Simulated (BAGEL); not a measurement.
**OH− (hydroxide): NEVPT2(8,5)/ANO-RCC-VDZP (DKH2, density fitting with tzvpp-jkfit, 5 states averaged)**

What is the energy difference between two shapes of OH− (hydroxide) at NEVPT2(8,5)/ANO-RCC-VDZP (DKH2, density fitting with tzvpp-jkfit, 5 states averaged)? 

The results are computed with BAGEL 1.2.2.

12 further runs of the same task are left out: 12 set aside as unsound or not needed.

### Step 1. Starting point

The species is OH− (2 atoms), meant as a singlet with charge -1. SMILES: `[OH-]`. The shape is that of a PBE0-D4/def2-TZVPD optimisation.

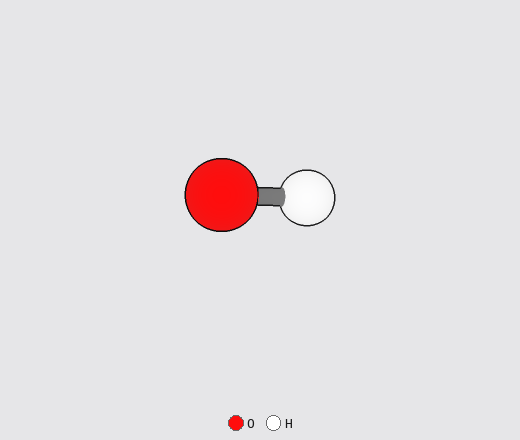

Viewed from a chosen angle; oxygen red, hydrogen white.

### Step 2. A single-point energy at NEVPT2(8,5)/ANO-RCC-VDZP (DKH2, density fitting with tzvpp-jkfit, 5 states averaged)

File calc.json:

```json
{ "bagel": [

{
  "title": "molecule",
  "basis": "ano-rcc-vdzp.json",
  "df_basis": "tzvpp-jkfit",
  "angstrom": true,
  "dkh": true,
  "finite_nucleus": true,
  "geometry": [
    { "atom": "O", "xyz": [    0.411800,   -0.131800,    0.212500 ] },
    { "atom": "H", "xyz": [   -0.411800,    0.131800,   -0.212500 ] }
  ]
},
{ "title": "hf", "charge": -1 },
{ "title": "casscf", "nstate": 5, "nact": 5, "nclosed": 1, "charge": -1, "maxiter": 200, "natocc": true },
{
  "title": "nevpt2",
  "nstate": 5,
  "nact": 5,
  "nclosed": 1,
  "charge": -1,
  "maxiter": 200,
  "natocc": true,
  "frozen": false,
  "istate": 0
}

]}
```

The basis set ANO-RCC-VDZP is read from a file made from the Basis Set Exchange's data (not shown).

The run is started by

```
$ BAGEL_NUM_THREADS=1 BAGEL calc.json > calc.out
```

Standard output:

```text
* using 1 threads per process

  ===============================================================
  ===============================================================

  *** Geometry ***

  { "atom" : "O", "xyz" : [      0.778189,     -0.249066,      0.401567 ] },
  { "atom" : "H", "xyz" : [     -0.778189,      0.249066,     -0.401567 ] },

  Number of auxiliary basis functions:       95

  Since a DF basis is specified, we compute 2- and 3-index integrals:
    o Being stored without compression. Storage requirement is 0.000 GB

  Number of basis functions:       19
  Number of electrons      :        9

    * METHOD: MOLECULE                             0.01

  *** RHF ***

  === Nuclear Repulsion ===
     4.3935670399

      * DIIS with orbital gradients will be used.

  === RHF iteration (ano-rcc-vdzp.json) ===
      0        -75.00862995          0.11067582           0.00
      1        -75.11158865          0.09595607           0.00
      2        -75.34699289          0.00227037           0.00
      3        -75.34722964          0.00059621           0.00
      4        -75.34724290          0.00009059           0.00
      5        -75.34724348          0.00002570           0.00
      6        -75.34724354          0.00000504           0.00
      7        -75.34724354          0.00000130           0.00
      8        -75.34724354          0.00000029           0.00
      9        -75.34724354          0.00000009           0.00
     10        -75.34724354          0.00000001           0.00
    * SCF iteration converged.

    * Permanent dipole moment:
           (    0.558740,    -0.178829,     0.288325) a.u.

    * METHOD: HF                                   0.03

  ---------------------------
      CASSCF calculation
  ---------------------------

    * nstate   :      5
    * nclosed  :      1
    * nact     :      5
    * nvirt    :     13
  === CASSCF iteration (ano-rcc-vdzp.json) ===

    * Using the second-order algorithm

      0  0       -75.34763966     1.09e-01      0.00
      0  1       -75.17035123     0.00e+00      0.00
      0  2       -75.17035123     0.00e+00      0.00
      0  3       -75.02640385     0.00e+00      0.00
      0  4       -74.64223777     0.00e+00      0.00

      1  0       -75.29073235     5.76e-03      0.00
      1  1       -75.25004602     0.00e+00      0.00
      1  2       -75.25004602     0.00e+00      0.00
      1  3       -75.07787836     0.00e+00      0.00
      1  4       -74.86333184     0.00e+00      0.00

      2  0       -75.28364073     1.60e-04      0.01
      2  1       -75.25112024     0.00e+00      0.01
      2  2       -75.25112024     0.00e+00      0.01
      2  3       -75.07831091     0.00e+00      0.01
      2  4       -74.86912839     0.00e+00      0.01

      3  0       -75.28348577     5.92e-06      0.00
      3  1       -75.25112167     0.00e+00      0.00
      3  2       -75.25112167     0.00e+00      0.00
      3  3       -75.07826297     0.00e+00      0.00
      3  4       -74.86932932     0.00e+00      0.00

      4  0       -75.28348055     2.33e-07      0.00
      4  1       -75.25112163     0.00e+00      0.00
      4  2       -75.25112163     0.00e+00      0.00
      4  3       -75.07826070     0.00e+00      0.00
      4  4       -74.86933688     0.00e+00      0.00

      5  0       -75.28348035     9.28e-09      0.00
      5  1       -75.25112163     0.00e+00      0.00
      5  2       -75.25112163     0.00e+00      0.00
      5  3       -75.07826061     0.00e+00      0.00
      5  4       -74.86933718     0.00e+00      0.00

    * Second-order optimization converged. *

     guess   0:   closed 1111.                open .....
     guess   1:   closed 11.1.                open ..1.1
     guess   2:   closed 111..                open ...11
     guess   3:   closed 1.11.                open .1..1
     guess   4:   closed 11..1                open ..11.

  === FCI iteration ===

      0  0       -75.27868980     1.33e-02      0.00
      0  1       -75.24882409     1.09e-02      0.00
      0  2       -75.24882409     1.09e-02      0.00
      0  3       -75.07774659     4.10e-03      0.00
      0  4 *     -74.86933718     1.68e-13      0.00

      1  0       -75.28347646     4.93e-04      0.00
      1  1       -75.25108481     8.70e-04      0.00
      1  2       -75.25108481     8.70e-04      0.00
      1  3       -75.07824235     1.09e-03      0.00
      1  4 *     -74.86933718     1.96e-13      0.00

      2  0       -75.28348028     4.00e-05      0.00
      2  1 *     -75.25112163     5.99e-15      0.00
      2  2 *     -75.25112163     4.11e-15      0.00
      2  3       -75.07825995     9.66e-05      0.00
      2  4 *     -74.86933718     1.85e-13      0.00

      3  0 *     -75.28348035     3.34e-15      0.00
      3  1 *     -75.25112163     4.78e-15      0.00
      3  2 *     -75.25112163     2.81e-15      0.00
      3  3 *     -75.07826061     7.42e-15      0.00
      3  4 *     -74.86933718     3.86e-15      0.00

     * ci vector, state   0, <S^2> = 0.0000
       2222.     0.9686811039
       2a22b     0.1672906028
       2b22a     0.1672906028

     * ci vector, state   1, <S^2> = 0.0000
       22a2b    -0.6636166975
       22b2a    -0.6636166975
       222ab    -0.2422894849
       222ba    -0.2422894849

     * ci vector, state   2, <S^2> = -0.0000
       222ab     0.6636166975
       222ba     0.6636166975
       22a2b    -0.2422894849
       22b2a    -0.2422894849

     * ci vector, state   3, <S^2> = -0.0000
       2b22a     0.6868652019
       2a22b     0.6868652019
       2222.    -0.2356622127

     * ci vector, state   4, <S^2> = 0.0000
       22ab2    -0.7071067812
       22ba2    -0.7071067812

    * METHOD: CASSCF                               0.04

  === DF-NEVPT2 calculation ===

    * 3-index integral transformation done
    * assembly done

      NEVPT2 state 0 correlation energy:   -0.2778689607      0.00

          (+0)     -0.0003435521
          (+0)'    -0.0001176810
          (+1)     -0.0000264979
          (+1)'    -0.0000000092
          (+2)     -0.0000005633
          (-1)     -0.0013780706
          (-1)'    -0.1206363340
          (-2)     -0.1553662525

      NEVPT2 state 0 total energy:        -75.5613493114

    * METHOD: NEVPT2                               0.03

  ===============================================================
```

Wall time 0.28 s (1 thread of Arm Neoverse V2, shared host).

### Step 3. The distorted shape at the same level

File nevpt2.json:

```json
{ "bagel": [

{
  "title": "molecule",
  "basis": "ano-rcc-vdzp.json",
  "df_basis": "tzvpp-jkfit",
  "angstrom": true,
  "dkh": true,
  "finite_nucleus": true,
  "geometry": [
    { "atom": "O", "xyz": [       0.410816,      -0.144247,       0.193763 ] },
    { "atom": "H", "xyz": [      -0.394049,       0.130089,      -0.230765 ] }
  ]
},

{
  "title": "hf",
  "charge": -1
},

{
  "title": "nevpt2",
  "nstate": 5,
  "nact": 5,
  "nclosed": 1,
  "charge": -1,
  "maxiter": 200,
  "natocc": true,
  "frozen": false,
  "istate": 0
}

]}
```

The basis set ANO-RCC-VDZP is read from a file made from the Basis Set Exchange's data (not shown).

The run is started by

```
$ BAGEL_NUM_THREADS=1 BAGEL nevpt2.json > nevpt2.out
```

Standard output:

```text
* using 1 threads per process

  ===============================================================
  ===============================================================

  *** Geometry ***

  { "atom" : "O", "xyz" : [      0.776330,     -0.272587,      0.366159 ] },
  { "atom" : "H", "xyz" : [     -0.744645,      0.245833,     -0.436083 ] },

  Number of auxiliary basis functions:       95

  Since a DF basis is specified, we compute 2- and 3-index integrals:
    o Being stored without compression. Storage requirement is 0.000 GB

  Number of basis functions:       19
  Number of electrons      :        9

    * METHOD: MOLECULE                             0.01

  *** RHF ***

  === Nuclear Repulsion ===
     4.4542752870

      * DIIS with orbital gradients will be used.

  === RHF iteration (ano-rcc-vdzp.json) ===
      0        -75.00993554          0.11070915           0.00
      1        -75.11554310          0.09549959           0.00
      2        -75.34713029          0.00219138           0.00
      3        -75.34734971          0.00056187           0.00
      4        -75.34736123          0.00008095           0.00
      5        -75.34736168          0.00002165           0.00
      6        -75.34736172          0.00000460           0.00
      7        -75.34736172          0.00000115           0.00
      8        -75.34736172          0.00000029           0.00
      9        -75.34736172          0.00000009           0.00
     10        -75.34736172          0.00000001           0.00
     11        -75.34736172          0.00000000           0.00
    * SCF iteration converged.

    * Permanent dipole moment:
           (    0.557375,    -0.189980,     0.293989) a.u.

    * METHOD: HF                                   0.04

  ---------------------------
      CASSCF calculation
  ---------------------------

    * nstate   :      5
    * nclosed  :      1
    * nact     :      5
    * nvirt    :     13
  === CASSCF iteration (ano-rcc-vdzp.json) ===

    * Using the second-order algorithm

      0  0       -75.34772676     1.09e-01      0.00
      0  1       -75.16971492     0.00e+00      0.00
      0  2       -75.16971492     0.00e+00      0.00
      0  3       -75.02387251     0.00e+00      0.00
      0  4       -74.64101264     0.00e+00      0.00

      1  0       -75.28928444     5.75e-03      0.01
      1  1       -75.24933539     0.00e+00      0.01
      1  2       -75.24933539     0.00e+00      0.01
      1  3       -75.07852502     0.00e+00      0.01
      1  4       -74.86003489     0.00e+00      0.01

      2  0       -75.28205096     1.53e-04      0.01
      2  1       -75.25040459     0.00e+00      0.01
      2  2       -75.25040459     0.00e+00      0.01
      2  3       -75.07906150     0.00e+00      0.01
      2  4       -74.86586421     0.00e+00      0.01

      3  0       -75.28189905     5.36e-06      0.01
      3  1       -75.25040580     0.00e+00      0.01
      3  2       -75.25040580     0.00e+00      0.01
      3  3       -75.07902068     0.00e+00      0.01
      3  4       -74.86605532     0.00e+00      0.01

      4  0       -75.28189419     2.01e-07      0.01
      4  1       -75.25040577     0.00e+00      0.01
      4  2       -75.25040577     0.00e+00      0.01
      4  3       -75.07901881     0.00e+00      0.01
      4  4       -74.86606211     0.00e+00      0.01

      5  0       -75.28189402     7.63e-09      0.00
      5  1       -75.25040576     0.00e+00      0.00
      5  2       -75.25040576     0.00e+00      0.00
      5  3       -75.07901874     0.00e+00      0.00
      5  4       -74.86606237     0.00e+00      0.00

    * Second-order optimization converged. *

     guess   0:   closed 1111.                open .....
     guess   1:   closed 11.1.                open ..1.1
     guess   2:   closed 111..                open ...11
     guess   3:   closed 1.11.                open .1..1
     guess   4:   closed 11..1                open ..11.

  === FCI iteration ===

      0  0       -75.27718528     1.31e-02      0.00
      0  1       -75.24818895     1.07e-02      0.00
      0  2       -75.24818895     1.07e-02      0.00
      0  3       -75.07849892     4.28e-03      0.00
      0  4 *     -74.86606237     7.56e-14      0.00

      1  0       -75.28189037     4.67e-04      0.00
      1  1       -75.25037233     8.34e-04      0.00
      1  2       -75.25037233     8.34e-04      0.00
      1  3       -75.07900132     1.06e-03      0.00
      1  4 *     -74.86606237     8.05e-14      0.00

      2  0       -75.28189395     3.97e-05      0.00
      2  1 *     -75.25040576     6.36e-15      0.00
      2  2 *     -75.25040576     9.62e-15      0.00
      2  3       -75.07901801     1.03e-04      0.00
      2  4 *     -74.86606237     7.70e-14      0.00

      3  0 *     -75.28189402     5.05e-15      0.00
      3  1 *     -75.25040576     6.44e-15      0.00
      3  2 *     -75.25040576     4.92e-15      0.00
      3  3 *     -75.07901874     3.65e-15      0.00
      3  4 *     -74.86606237     3.55e-15      0.00

     * ci vector, state   0, <S^2> = 0.0000
       2222.     0.9724194121
       2a22b     0.1562162850
       2b22a     0.1562162850

     * ci vector, state   1, <S^2> = -0.0000
       22b2a     0.7061944717
       22a2b     0.7061944717

     * ci vector, state   2, <S^2> = 0.0000
       222ab     0.7061944717
       222ba     0.7061944717

     * ci vector, state   3, <S^2> = 0.0000
       2b22a     0.6894593257
       2a22b     0.6894593257
       2222.    -0.2200863924

     * ci vector, state   4, <S^2> = -0.0000
       22ab2     0.7071067812
       22ba2     0.7071067812

  === DF-NEVPT2 calculation ===

    * 3-index integral transformation done
    * assembly done

      NEVPT2 state 0 correlation energy:   -0.2803359217      0.00

          (+0)     -0.0003470965
          (+0)'    -0.0001139819
          (+1)     -0.0000260187
          (+1)'    -0.0000000014
          (+2)     -0.0000005270
          (-1)     -0.0013945907
          (-1)'    -0.1226294551
          (-2)     -0.1558242504

      NEVPT2 state 0 total energy:        -75.5622299416

    * METHOD: NEVPT2                               0.08

  ===============================================================
```

Run time: 0.28 s. Hardware: 1 thread of Arm Neoverse V2, shared host.

### Step 4. Results

At NEVPT2(8,5)/ANO-RCC-VDZP (DKH2, density fitting with tzvpp-jkfit, 5 states averaged):

```
                              quantity         value
         first shape: energy of root 0  -75.56135 Eh
     distorted shape: energy of root 0  -75.56223 Eh
energy change with the atoms displaced     -0.024 eV
```

**Reading.** With the atoms displaced the energy falls by 0.02 eV (2.3 kJ/mol). The first shape isn't relaxed at this level, so the change isn't measured from a minimum.
